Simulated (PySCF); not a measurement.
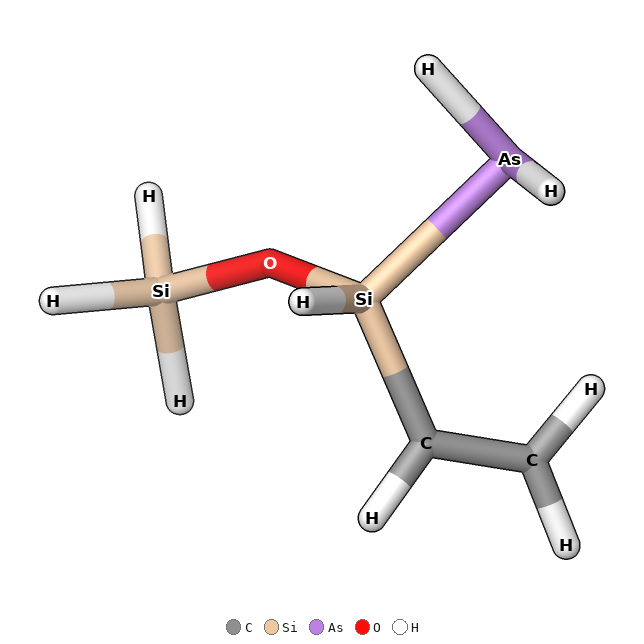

Every bond is drawn as one stick, whatever its order.

The geometry was computed by an optimisation with PBE0-D3(BJ)/def2-SVP. No frequency run is at hand to confirm it as a minimum.

Description:

Formula C2H9AsOSi2. As SMILES it reads `C=C[Si@@H]([AsH2])O[SiH3]`. It has no ring. Among its groups: alkene, Si–H bond, Si–O bond. The point group is C1. Coordination: 2 C trigonal planar; 2 Si tetrahedral; 1 As trigonal pyramidal; 1 O bent.

The parts below concern this one geometry. Atoms keep their numbers from picture to picture.

### Dipole moment

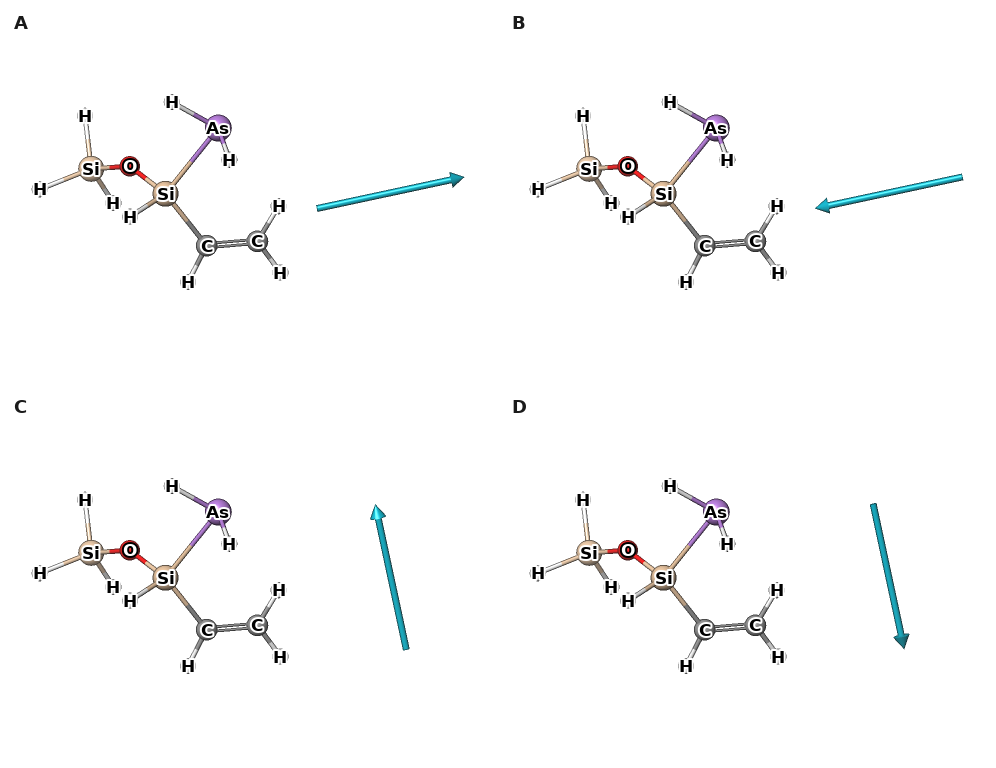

The same molecule four times, each with an arrow. No frequency run is at hand to confirm it as a minimum. Properties computed with PBE0/aug-cc-pVDZ, gas phase (PySCF 2.14.0).

**Which arrow points along the dipole moment, from the negative to the positive end?**

D. The dipole moment is 1.12 D.

### Polarisability

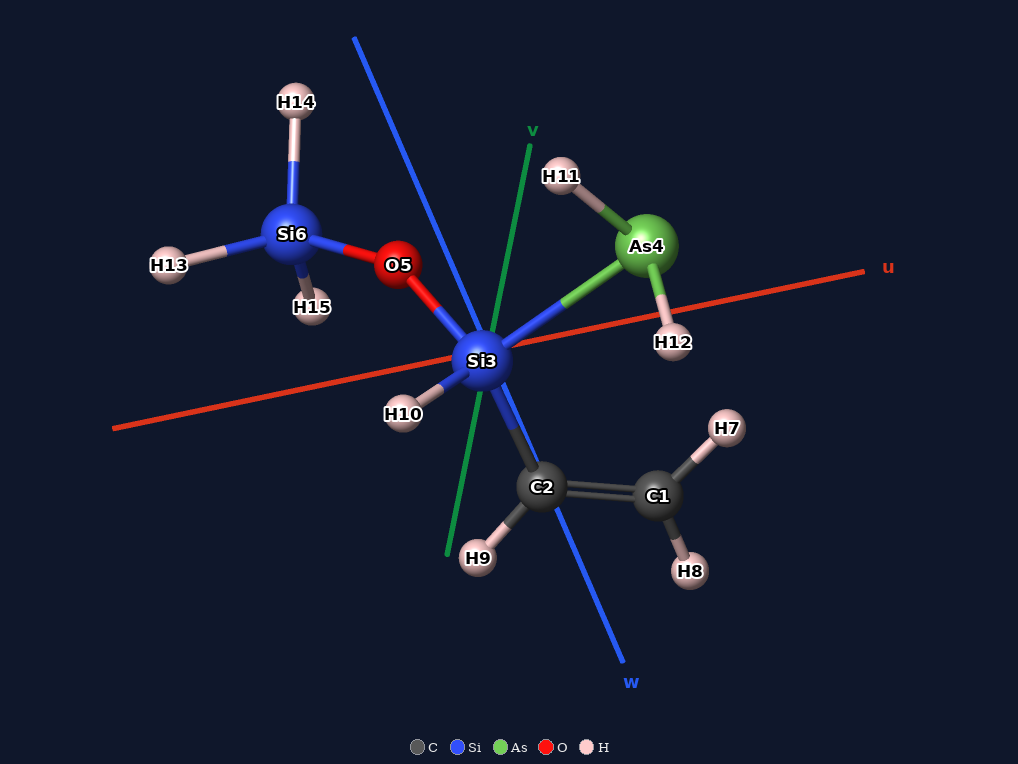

The lines u, v and w are the principal axes of the static dipole polarisability. No frequency run is at hand to confirm it as a minimum. Computed with PBE0/6-31G* (PySCF 2.14.0).

**Along which axis is the molecule most polarisable, and along which least?**

Most along u, least along v.

**Give the three principal values.**

u 108.4, v 74.6, w 98.1 bohr³; mean 93.7, anisotropy 30.0 bohr³.

### Excitation

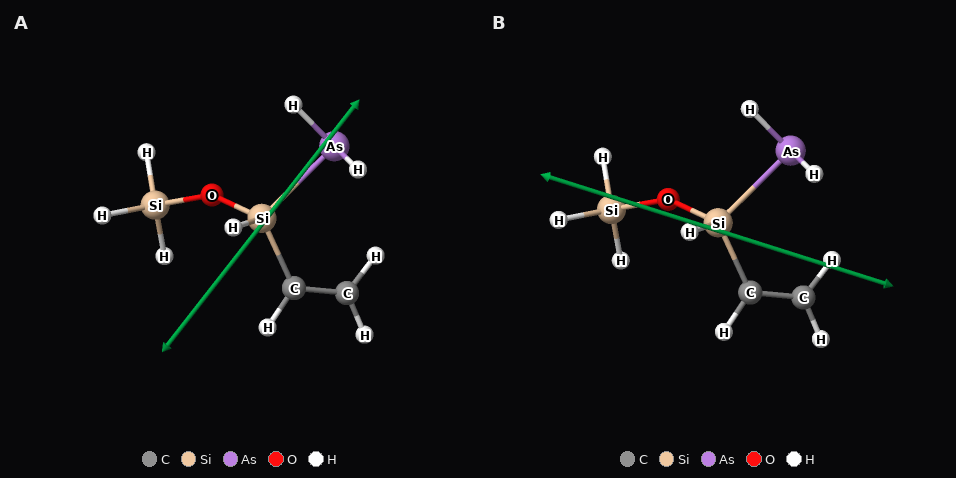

The double arrows show the directions of two transition dipoles from the ground state (lengths mean nothing). No frequency run is at hand to confirm it as a minimum. Level of theory: TDDFT PBE0/aug-cc-pVDZ, vertical, gas phase, core orbitals frozen in the response (PySCF 2.14.0).

**One belongs to singlet state 8 and one to singlet state 9. Which is which?**

A: state 9, 6.86 eV (181 nm), oscillator strength 0.065, of mixed character, with the largest part HOMO → LUMO+6 (weight 0.39).
B: state 8, 6.74 eV (184 nm), oscillator strength 0.18, of mixed character, with the largest part HOMO−1 → LUMO (weight 0.40).

Wall-clock times with 15 atoms in the input: TDDFT PBE0/6-31G*, 21 s; TDDFT PBE0/aug-cc-pVDZ, 49 s; PBE0-D3(BJ)/def2-SVP geometry optimisation, 2 min. They ran on one thread (processor not recorded). The times give a sense of scale, and aren't a controlled comparison.
